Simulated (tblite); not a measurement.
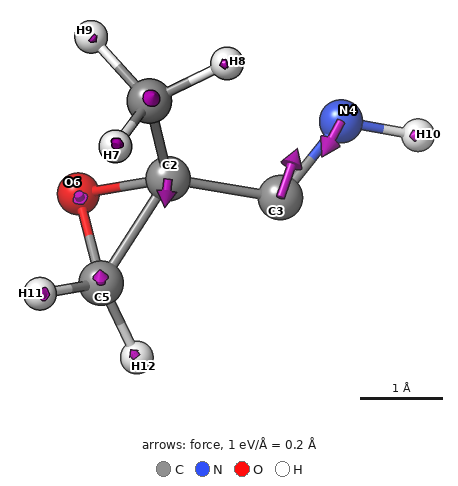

Starting geometry of C₄H₆NO (multiplicity 2) with the computed forces as purple arrows. A ball-and-stick model, seen at a tilt.

Level of theory: tblite 0.8.0, GFN2-xTB geometry optimisation, gas phase. 

What follows when this structure is relaxed?

Answer. It isn't relaxed: the largest force vector, on a C atom, is 3.45 eV/Å. The final displacements have little in common with the starting forces (cosine between the two patterns 0.27). The largest move after the best rigid fit is that of an H atom, 0.77 Å. By element the largest moves are H 0.77 Å, C 0.62 Å, N 0.37 Å, O 0.32 Å. Among the contacts that change: C–C 1.524 → 1.478 Å, C–N 1.278 → 1.237 Å, C–C 1.497 → 1.459 Å, C–H 1.116 → 1.087 Å. Bond angles that change, for instance: C–C–C 111.8° → 116.4°, C–C–N 123.4° → 127.5°, O–C–H 119.8° → 115.9°. Among other motions, torsion angles change about C–C by about 80°, C–C by about 55°. After 106 geometry steps the energy has fallen by 0.416 eV. The run took 0.35 s on 1 thread of Arm Neoverse V2, with other jobs on the host.
